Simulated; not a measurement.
# CH4Zn: single-point calculation

The run: single-point calculation of CH4Zn. Method and program: RKS B2PLYP/def2-mTZVPP.

The geometry comes from this level: PBE0-D4/def2-TZVP.

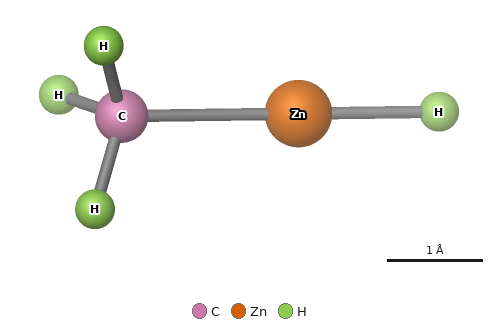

The input geometry (ball-and-stick view, seen at a tilt). Sticks mark near contacts. Bond lengths as drawn: C–H 1.09 Å, C–Zn 1.94 Å and H–Zn 1.54 Å.

### The input
```yaml
crystal:
  periodic: [false, false, false]
  atoms:
    - {symbol: C, position_ang: [-0.163748, -0.413417, -0.564567]}
    - {symbol: Zn, position_ang: [0.304409, 0.690826, 0.962228]}
    - {symbol: H, position_ang: [0.630687, -1.129881, -0.789611]}
    - {symbol: H, position_ang: [-1.080158, -0.978385, -0.374575]}
    - {symbol: H, position_ang: [-0.325986, 0.197665, -1.456392]}
    - {symbol: H, position_ang: [0.676795, 1.569192, 2.176718]}
basis:
  gaussian: {orbitals: def2-mTZVPP, final_grid: {core_spheres: 8, valence_spheres: 7, degree: 23}}
hamiltonian: {xc: {name: B2PLYP}}
multiplicity: 3
output: {forces: true}
```

Run on 4 threads of Arm Neoverse V2, 23 GiB of memory available, shared host.

Launch command:
```bash
dft run in.yaml --threads 4 --pin off --events-out ev --progress --plain --max-ram 10444MiB
```

### The program's output
```
Error: YAML parse error: error: line 13 column 1: unknown field `multiplicity`, expected one of crystal, accuracy, basis, kpoints, hamiltonian, magnetization, projection, total_charge, correlation, batch, efield, external_charges, scf, relax, neb, saddle, md, ramp, phonons, dielectric, real_time, elastic, magnetic_configurations, gw, evaluate, workflow, output, checkpoint, execution
  --> <input>:13:1
   |
11 |   gaussian: {orbitals: def2-mTZVPP, final_grid: {core_spheres: 8,…
12 | hamiltonian: {xc: {name: B2PLYP}}
13 | multiplicity: 3
   | ^ unknown field `multiplicity`, expected one of crystal, accuracy, basis, kpoints, hamiltonian, magnetization, projection, total_charge, correlation, batch, efield, external_charges, scf, relax, neb, saddle, md, ramp, phonons, dielectric, real_time, elastic, magnetic_configurations, gw, evaluate, workflow, output, checkpoint, execution
14 | output: {forces: true}
   |
```

### Outcome

- outcome: refused by the program

### What went wrong

A setting was made wrong on purpose: key. The program refused the input: “YAML parse error: error: line 13 column 1: unknown field `multiplicity`, expected one of crystal, accuracy, basis, kpoints, hamiltonian, magnetization, projection, total_charge, correlation, batch, efield, external_charges, scf, relax, neb, saddle, md, ramp, phonons, dielectric, real_time, elastic, …”

Timing: the run behind this (6 atoms in its input) lasted 0.05 s of wall time on 4 threads of Arm Neoverse V2. The machine was shared, so the time is rough. The program was a development build.
